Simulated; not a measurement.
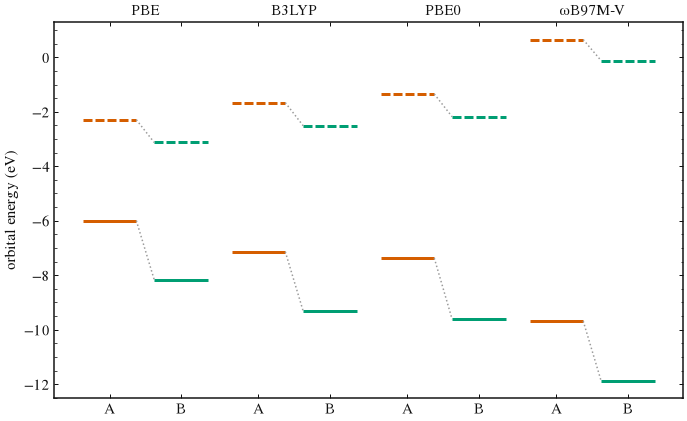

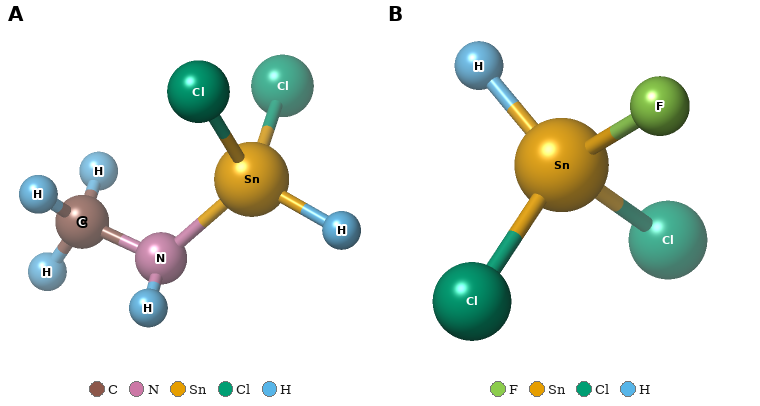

One change: A, CH₅Cl₂NSn (SMILES C[NH][SnH]([Cl])[Cl]), becomes B, SnHCl₂F (SMILES [F][SnH]([Cl])[Cl]). CH₄N (bound through N) on Sn is replaced by F. HOMO (solid) and LUMO (dashed) computed in def2-TZVPP at PBE0-D4/def2-TZVP geometries, both minima by their frequencies, gas phase. Empty levels above zero depend strongly on the basis.

Question: What does the change do to HOMO and LUMO?

Answer: PBE: the HOMO falls by 2.17 eV, the LUMO falls by 0.83 eV, and the separation goes from 3.71 to 5.04 eV. B3LYP: the HOMO falls by 2.18 eV, the LUMO falls by 0.85 eV, and the separation goes from 5.47 to 6.81 eV. PBE0: the HOMO falls by 2.25 eV, the LUMO falls by 0.84 eV, and the separation goes from 6.02 to 7.44 eV. ωB97M-V: the HOMO falls by 2.20 eV, the LUMO falls by 0.77 eV, and the separation goes from 10.33 to 11.76 eV.

Question: Do the functionals agree on the effect?

Answer: They agree on the direction for both levels; the HOMO shift lies between −2.25 and −2.17 eV and the LUMO shift between −0.85 and −0.77 eV, while the separations themselves differ by up to 6.7 eV between functionals.

Known limits of this run: core potentials past krypton; spin-orbit coupling is left out, and with Sn it can shift these values; one conformer of each flexible molecule.
